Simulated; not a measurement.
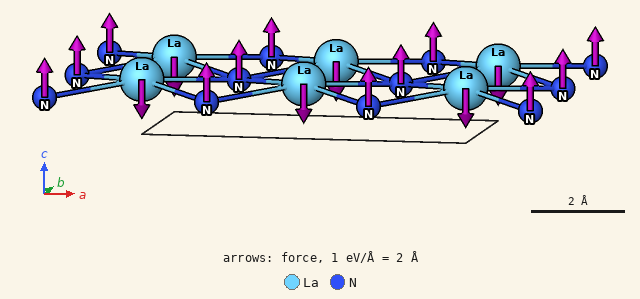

Starting geometry of a slab of composition LaN with the computed forces as purple arrows. The picture is a ball-and-stick view of the 2 × 1 repeat of the cell, outlined in the plane, without the vacuum, seen slightly off an axis.

These are results of DFT PBE+D3(BJ), scalar-relativistic, plane waves, PAW, not measurements.

Input file:
```yaml
crystal:
  lattice:
    - [3.580775, 0.0, 0.0]
    - [0.0, 3.580775, 0.0]
    - [0.0, 0.0, 28.0]
  atoms:
    - { symbol: La, position: [0.0, 0.0, 0.5035714286] }
    - { symbol: "N", position: [0.5, 0.5, 0.4964285714] }
  periodic: [true, true, false]
basis:
  ecutwfc: 420
kpoints:
  mp_grid: { grid: [10, 10, 1] }
hamiltonian:
  xc: pbe
  dispersion: d3bj
scf:
  occupations: { method: gaussian, width: 0.01 }
output:
  forces: true
  stress: true
  eigenvalues: true
relax:
  adjacent_minimum: "off"
  f_tol: 0.005
  max_steps: 80
  cell: { stress_2d_tol: 0.02 }
```

Command:
```bash
dft run input.yaml --threads 2 --pin off --max-ram 5632MiB --backend cpu --events-out ev --progress --plain --runs-dir out
```

> What follows when this structure is relaxed?

It isn't relaxed: the largest force vector, on La atoms, is 0.44 eV/Å. The atoms end up moving mostly along the starting forces (cosine between the two patterns 1.00). The largest moves relative to the cell and the layer's centre, 0.10 Å, are those of La1 and N2. La1 goes along the normal (−c). Largest moves by element: La 0.10 Å, N 0.10 Å. In the plane the drawn cell goes a 7.162 → 7.048 Å (−1.6 %), b 3.581 → 3.524 Å (−1.6 %). Near-neighbour distances that change, for instance: La1–La1 3.581 → 3.524 Å, La1–N2 2.540 → 2.492 Å. Among the angles between lasting bonds that change: N2–La1–N2 171.0° → 179.9°, La1–N2–La1 171.0° → 179.9°. After 5 accepted moves (6 points after the start) the energy has fallen by 65.9 meV per cell of the calculation. The largest force component goes from 0.44 to 0.00079 eV/Å. The SCF was repeated once at an unchanged geometry on a basis and grid sized afresh for the cell, which shifted the energy by 1.5 meV per cell of the calculation at most. The run took 57 s on 2 threads of Arm Neoverse V1 (shared host), peak memory 0.53 GiB.
